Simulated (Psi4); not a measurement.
Run report: SiH$_{2}$F, geometry relaxation (part 1 of 4)

- system: SiH$_{2}$F, multiplicity 2
- method: M06-2X/def2-SVP, UKS (Psi4 1.11)

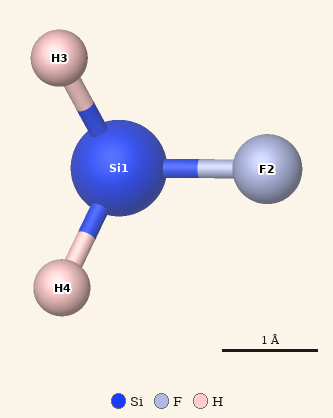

Figure 1. The structure as given in the input (ball-and-stick view, seen on its broad side; atoms are numbered from 1 in the order of the input). Bond lengths as drawn: F–Si 1.60 Å and H–Si 1.49 Å.

### The input (fh2si.inp)
```
memory 1600 MB

molecule {
  0 2
  Si     0.358600    -1.109600     0.044100
  F      0.281000    -1.742000    -1.428800
  H      1.774800    -1.164000     0.495400
  H     -0.477100    -1.941900     0.946800
  symmetry c1
}

set {
  reference uks
  geom_maxiter 50
}

energy_value, wavefunction = opt('m06-2x/def2-SVP', return_wfn=True)
```

Launched with:
```bash
psi4 fh2si.inp fh2si.out -n 1
```

### What the program printed
```
Psi4 1.11 release

gradient() will perform analytic gradient computation.

   => Loading Basis Set <=

    Name: DEF2-SVP
    Role: ORBITAL
    Keyword: BASIS

         ---------------------------------------------------------
                                   SCF
                              UKS Reference
                        1 Threads,   1525 MiB Core
         ---------------------------------------------------------

  ==> Geometry <==

    Molecular point group: c1
    Full point group: C1

    Geometry (in Angstrom), charge = 0, multiplicity = 2:

       Center              X                  Y                   Z               Mass
    ------------   -----------------  -----------------  -----------------  -----------------
         SI           0.018150966944     0.263481740495     0.543327629987    27.976926534650
         F           -0.059449033056    -0.368918259505    -0.929572370013    18.998403162730
         H            1.434350966944     0.209081740495     0.994627629987     1.007825032230
         H           -0.817549033056    -0.568818259505     1.446027629987     1.007825032230

  Running in c1 symmetry.

  Rotational constants: A =      4.32017  B =      0.51808  C =      0.48775 [cm^-1]
  Rotational constants: A = 129515.30424  B =  15531.74745  C =  14622.24917 [MHz]
  Nuclear repulsion =   55.541316385068093

  Charge       = 0
  Multiplicity = 2
  Electrons    = 25
  Nalpha       = 13
  Nbeta        = 12

  ==> Algorithm <==

  SCF Algorithm Type is DF.
  DIIS enabled.
  MOM disabled.
  Fractional occupation disabled.
  Guess Type is SAD.
  Energy threshold   = 1.00e-08
  Density threshold  = 1.00e-08
  Integral threshold = 1.00e-12

  ==> Primary Basis <==

  Basis Set: DEF2-SVP
    Blend: DEF2-SVP
    Number of shells: 20
    Number of basis functions: 42
    Number of Cartesian functions: 44
    Spherical Harmonics?: true
    Max angular momentum: 2

  ==> DFT Potential <==

   => LibXC <=

    Version 7.1.2

   => Composite Functional: M06-2X <=

    Deriv               =              1
    GGA                 =           TRUE
    Meta                =           TRUE

    Exchange Hybrid     =           TRUE
    MP2 Hybrid          =          FALSE

   => Exchange Functionals <=

    1.0000   XC_HYB_MGGA_X_M06_2X

   => Exact (HF) Exchange <=

    0.5400               HF

   => Correlation Functionals <=

    1.0000   XC_MGGA_C_M06_2X

   => LibXC Density Thresholds  <==

    XC_MGGA_C_M06_2X:  1.00E-12
    XC_HYB_MGGA_X_M06_2X:  1.00E-15

   => Molecular Quadrature <=

    Radial Scheme          =       TREUTLER
    Pruning Scheme         =           NONE
    Nuclear Scheme         =       TREUTLER

    Blocking Scheme        =         OCTREE
    BS radius alpha        =              1
    Pruning alpha          =              1
    Radial Points          =             75
    Spherical Points       =            302
    Total Points           =          87265
    Total Blocks           =            705
    Max Points             =            256
    Max Functions          =             42
    Weights Tolerance      =       1.00E-15

   => Loading Basis Set <=

    Name: (DEF2-SVP AUX)
    Role: JKFIT
    Keyword: DF_BASIS_SCF

  ==> Integral Setup <==

  DFHelper Memory: AOs need 0.004 GiB; user supplied 0.881 GiB.
  SCF_SUBTYPE=INCORE selected. In-core MEM_DF algorithm will be used.
  Using in-core AOs.

  ==> MemDFJK: Density-Fitted J/K Matrices <==

    J tasked:                   Yes
    K tasked:                   Yes
    wK tasked:                   No
    Memory [MiB]:               902
    Algorithm:                 Core
    Schwarz Cutoff:           1E-12
    Mask sparsity (%):       0.1134
    Fitting Condition:        1E-10

   => Auxiliary Basis Set <=

  Basis Set: (DEF2-SVP AUX)
    Blend: DEF2-UNIVERSAL-JKFIT
    Number of shells: 75
    Number of basis functions: 241
    Number of Cartesian functions: 288
    Spherical Harmonics?: true
    Max angular momentum: 4

  Cached 100.0% of DFT collocation blocks in 0.237 [GiB].

  Minimum eigenvalue in the overlap matrix is 2.7121227091E-02.
  Reciprocal condition number of the overlap matrix is 7.4221429518E-03.
    Using symmetric orthogonalization.

  ==> Pre-Iterations <==

  SCF Guess: Superposition of Atomic Densities via on-the-fly atomic UHF (no occupation information).

   -------------------------
    Irrep   Nso     Nmo
   -------------------------
     A         42      42
   -------------------------
    Total      42      42
   -------------------------

  ==> Iterations <==

                           Total Energy        Delta E     RMS |[F,P]|

   @DF-UKS iter SAD:  -389.82010622213528   -3.89820e+02   0.00000e+00
   @DF-UKS iter   1:  -390.26496727961489   -4.44861e-01   7.06720e-03 DIIS/ADIIS
   @DF-UKS iter   2:  -390.26186828691164    3.09899e-03   7.99863e-03 DIIS/ADIIS
   @DF-UKS iter   3:  -390.29718721214260   -3.53189e-02   4.34208e-04 DIIS/ADIIS
   @DF-UKS iter   4:  -390.29739359276499   -2.06381e-04   7.60431e-05 DIIS
   @DF-UKS iter   5:  -390.29740706247657   -1.34697e-05   1.77282e-05 DIIS
   @DF-UKS iter   6:  -390.29740775358516   -6.91109e-07   4.89303e-06 DIIS
   @DF-UKS iter   7:  -390.29740782750071   -7.39155e-08   1.13449e-06 DIIS
   @DF-UKS iter   8:  -390.29740783203709   -4.53639e-09   2.82851e-07 DIIS
   @DF-UKS iter   9:  -390.29740783230648   -2.69381e-10   5.31627e-08 DIIS
   @DF-UKS iter  10:  -390.29740783232091   -1.44382e-11   1.79128e-08 DIIS
   @DF-UKS iter  11:  -390.29740783232251   -1.59162e-12   3.91580e-09 DIIS
  Energy and wave function converged.

  ==> Post-Iterations <==

   Electrons on quadrature grid:
      Nalpha   =   13.0000026447 ; deviation = 2.645e-06
      Nbeta    =   12.0000022425 ; deviation = 2.242e-06
      Ntotal   =   25.0000048871 ; deviation = 4.887e-06

   @Spin Contamination Metric:   1.641678446E-03
   @S^2 Expected:                7.500000000E-01
   @S^2 Observed:                7.516416784E-01
   @S   Expected:                5.000000000E-01
   @S   Observed:                5.000000000E-01

    Orbital Energies [Eh]
    ---------------------

    Alpha Occupied:

       1A    -67.060479     2A    -25.237871     3A     -5.598309
       4A     -3.914206     5A     -3.910071     6A     -3.907545
       7A     -1.301841     8A     -0.642850     9A     -0.542555
      10A     -0.537143    11A     -0.517271    12A     -0.410035
      13A     -0.274307

    Alpha Virtual:

      14A      0.047252    15A      0.104054    16A      0.128929
      17A      0.206740    18A      0.340748    19A      0.376883
      20A      0.463783    21A      0.490823    22A      0.492106
      23A      0.535076    24A      0.536898    25A      0.644783
      26A      0.899600    27A      0.952579    28A      1.321143
      29A      1.321621    30A      1.327798    31A      1.495601
      32A      1.550272    33A      1.622350    34A      1.704443
      35A      1.796452    36A      2.016130    37A      2.152127
      38A      3.156019    39A      3.162519    40A      3.232608
      41A      3.248414    42A      3.610017

    Beta Occupied:

       1A    -67.055547     2A    -25.235469     3A     -5.594256
       4A     -3.908453     5A     -3.905666     6A     -3.902088
       7A     -1.295937     8A     -0.625311     9A     -0.533889
      10A     -0.523610    11A     -0.501036    12A     -0.399897

    Beta Virtual:

      13A     -0.078736    14A      0.052725    15A      0.116719
      16A      0.129056    17A      0.180597    18A      0.335046
      19A      0.368703    20A      0.469863    21A      0.510382
      22A      0.512553    23A      0.539262    24A      0.550185
      25A      0.667748    26A      0.915177    27A      0.971187
      28A      1.321678    29A      1.321880    30A      1.334611
      31A      1.502983    32A      1.554841    33A      1.628371
      34A      1.711679    35A      1.794772    36A      2.034352
      37A      2.174536    38A      3.159679    39A      3.166527
      40A      3.238541    41A      3.250482    42A      3.613516

    Final Occupation by Irrep:
              A
    DOCC [    12 ]
    SOCC [     1 ]
    NA   [    13 ]
    NB   [    12 ]

  @DF-UKS Final Energy:  -390.29740783232251

   => Energetics <=

    Nuclear Repulsion Energy =             55.5413163850680931
    One-Electron Energy =                -651.8723990716944172
    Two-Electron Energy =                 221.3029127852817055
    DFT Exchange-Correlation Energy =     -15.2692379309778321
    Empirical Dispersion Energy =           0.0000000000000000
    VV10 Nonlocal Energy =                  0.0000000000000000
    Total Energy =                       -390.2974078323225058

  UHF NO Occupations:
  HONO-2 :   11  A 1.9998924
  HONO-1 :   12  A 1.9994104
  HONO-0 :   13  A 1.0000000
  LUNO+0 :   14  A 0.0005896
  LUNO+1 :   15  A 0.0001076
  LUNO+2 :   16  A 0.0000727
  LUNO+3 :   17  A 0.0000348

Computation Completed

Properties will be evaluated at   0.000000,   0.000000,   0.000000 [a0]

Properties computed using the SCF density matrix

 Multipole Moments:

 ------------------------------------------------------------------------------------
     Multipole            Electronic (a.u.)      Nuclear  (a.u.)        Total (a.u.)
 ------------------------------------------------------------------------------------

 L = 1.  Multiply by 2.5417464519 to convert [e a0] to [Debye]
 Dipole X            :         -0.6358061            0.6347102           -0.0010959
 Dipole Y            :          0.2604891            0.0165228            0.2770119
 Dipole Z            :         -2.7008559            3.1768011            0.4759452
 Magnitude           :                                                    0.5506910

 ------------------------------------------------------------------------------------

	total time  =          4 seconds =       0.07 minutes

         ------------------------------------------------------------
                                   SCF GRAD
         ------------------------------------------------------------

  ==> Geometry <==

    Molecular point group: c1
    Full point group: C1

    Geometry (in Angstrom), charge = 0, multiplicity = 2:

       Center              X                  Y                   Z               Mass
    ------------   -----------------  -----------------  -----------------  -----------------
         SI           0.018150966944     0.263481740495     0.543327629987    27.976926534650
         F           -0.059449033056    -0.368918259505    -0.929572370013    18.998403162730
         H            1.434350966944     0.209081740495     0.994627629987     1.007825032230
         H           -0.817549033056    -0.568818259505     1.446027629987     1.007825032230

  Nuclear repulsion =   55.541316385068093

  ==> Basis Set <==

  Basis Set: DEF2-SVP
    Blend: DEF2-SVP
    Number of shells: 20
    Number of basis functions: 42
    Number of Cartesian functions: 44
    Spherical Harmonics?: true
    Max angular momentum: 2

  ==> DFJKGrad: Density-Fitted SCF Gradients <==

    Gradient:                    1
    J tasked:                  Yes
    K tasked:                  Yes
    wK tasked:                  No
    Integrals threads:           1
    Memory [MiB]:             1144
    Schwarz Cutoff:          1E-12
    Fitting Condition:       1E-10

   => Auxiliary Basis Set <=

  Basis Set: (DEF2-SVP AUX)
    Blend: DEF2-UNIVERSAL-JKFIT
    Number of shells: 75
    Number of basis functions: 241
    Number of Cartesian functions: 288
    Spherical Harmonics?: true
    Max angular momentum: 4

   => Molecular Quadrature <=

    Radial Scheme          =       TREUTLER
    Pruning Scheme         =           NONE
    Nuclear Scheme         =       TREUTLER

    Blocking Scheme        =         OCTREE
    BS radius alpha        =              1
    Pruning alpha          =              1
    Radial Points          =             75
    Spherical Points       =            302
    Total Points           =          87265
    Total Blocks           =            705
    Max Points             =            256
    Max Functions          =             42
    Weights Tolerance      =       1.00E-15

  -Total Gradient:
     Atom            X                  Y                   Z
    ------   -----------------  -----------------  -----------------
       1       -0.001953909841    -0.004289587784    -0.013936152760
       2        0.000968191722     0.005559567285     0.014473737254
       3       -0.000585882089    -0.001055180599     0.000263174287
       4        0.001562646974    -0.000052351741    -0.000555847880

	total time  =          0 seconds =       0.00 minutes

    			-----------------------------------------

    			 OPTKING 3.0: for geometry optimizations

    			        with contributions from

    			-----------------------------------------

	                            ===> Fragment 1 <==

	 Z (Atomic Numbers)          Masses                          Geom
	      14.000000            27.976927          0.03430036  0.49790833  1.02674042
	       9.000000            18.998403         -0.11234239 -0.69715447 -1.75663719
	       1.000000             1.007825          2.71053050  0.39510723  1.87957382
	       1.000000             1.007825         -1.54494377 -1.07491073  2.73259619

	 - Coordinate -           - BOHR/RAD -       - ANG/DEG -
	 R(1,2)           =         3.032634           1.604801
	 R(1,3)           =         2.810712           1.487365
	 R(1,4)           =         2.806727           1.485256
	 B(2,1,3)         =         1.886107         108.065994
	 B(2,1,4)         =         1.885765         108.046402
	 B(3,1,4)         =         1.907984         109.319450
	 O(2,1,3,4)       =         1.005288          57.598736
	 O(3,1,2,4)       =        -0.993600         -56.929102
	 O(4,1,2,3)       =         0.993772          56.938913

	        --- Internal Coordinate Step in ANG or DEG, aJ/ANG or AJ/DEG ---
	-------------------------------------------------------------------------------
	           Coordinate      Previous         Force          Change          New
	           ----------      --------        ------          ------        ------
	               R(1,2)       1.60480        0.12719        0.01622       1.62103
	               R(1,3)       1.48736        0.00379        0.00139       1.48876
	               R(1,4)       1.48526        0.00997        0.00364       1.48890
	             B(2,1,3)     108.06599       -0.00000        0.16888     108.23487
	             B(2,1,4)     108.04640        0.00000        0.19020     108.23660
	             B(3,1,4)     109.31945        0.00009        0.70120     110.02065
	           O(2,1,3,4)      57.59874       -0.00004       -0.67211      56.92662
	           O(3,1,2,4)     -56.92910        0.00009        0.93599     -55.99312
	           O(4,1,2,3)      56.93891       -0.00009       -0.94664      55.99227
	-------------------------------------------------------------------------------

	                                 ==> Convergence Check <==

	Measures of convergence in internal coordinates in au.

	Criteria marked as inactive (o), active & met (*), and active & unmet ( ).

	----------------------------------------------------------------------------------------------~
	   Step    Total Energy     Delta E     Max Force     RMS Force      Max Disp      RMS Disp   ~
	----------------------------------------------------------------------------------------------~
	  Convergence Criteria     1.00e-06 *    3.00e-04 *             o    1.20e-03 *             o~
	----------------------------------------------------------------------------------------------~
	     1    -390.29740783   -3.90e+02      1.54e-02      5.21e-03 o    3.07e-02      1.43e-02 o  ~
	----------------------------------------------------------------------------------------------

Next Geometry in Ang
	Fragment 1 (Ang)

	   Si   0.0211298708   0.2596361683   0.5489976131
	    F  -0.0611653590  -0.3698034999  -0.9425642244
	    H   1.4403595323   0.2138311728   0.9963092445
	    H  -0.8248201764  -0.5688368793   1.4516678868

    Structure for next step:
    Molecular point group: c1
    Full point group: C1

    Geometry (in Angstrom), charge = 0, multiplicity = 2:

    SI           0.020120283625     0.262078201790     0.550647235581
    F           -0.062174946151    -0.367361466404    -0.940914601940
    H            1.439349945158     0.216273206314     0.997958867048
    H           -0.825829763592    -0.566394845809     1.453317509292

gradient() will perform analytic gradient computation.

  ==> Geometry <==

    Molecular point group: c1
    Full point group: C1

    Geometry (in Angstrom), charge = 0, multiplicity = 2:
```

The Psi4 run behind this (4 atoms in its input) took 16 s (wall time) on one thread of Intel Xeon Platinum 8488C (Sapphire Rapids). The host was shared with other jobs.
